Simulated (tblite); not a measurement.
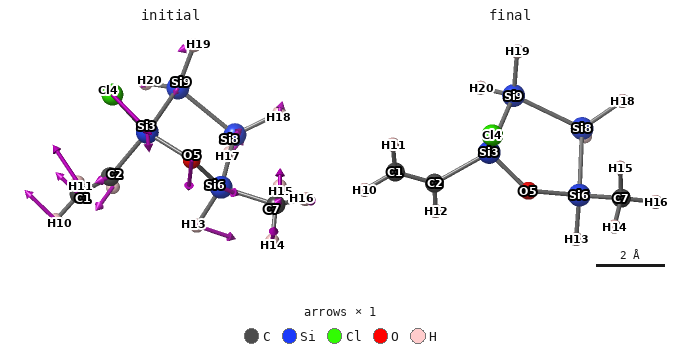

The structure of C3H11ClOSi4 before (left) and after (right) a relaxation, at one scale. The purple arrows give the displacements, at their true length.

Style: ball-and-stick. Shown at a tilt.

Method: tblite 0.8.0, GFN2-xTB geometry optimisation, gas phase. 

> What changed between the two?

The largest move after the best rigid fit is that of Cl4, 1.74 Å. By element the largest moves are Cl 1.74 Å, O 1.39 Å, H 1.38 Å, C 0.96 Å, Si 0.74 Å. Among the contacts that change: Si3–Si6 2.777 → 3.079 Å, Si8–Si9 2.244 → 2.350 Å, Si3–Si9 2.243 → 2.327 Å, Si6–Si8 2.248 → 2.331 Å. Bond angles that change, for instance: Si3–O5–Si6 108.6° → 139.1°, O5–Si6–H13 113.3° → 101.1°, H17–Si8–H18 113.3° → 103.4°. Among other motions, torsion angles change about Si3–O5 by about 75°, C2–Si3 by about 65°, O5–Si6 by about 65°. The energy falls by 1.158 eV in 186 geometry steps.

Cost: the GFN2-xTB geometry optimisation behind this (20 atoms in its input) took 4.7 s (wall time) on one thread of Arm Neoverse N1, with a peak memory of 0.18 GiB. The host was shared with other jobs.
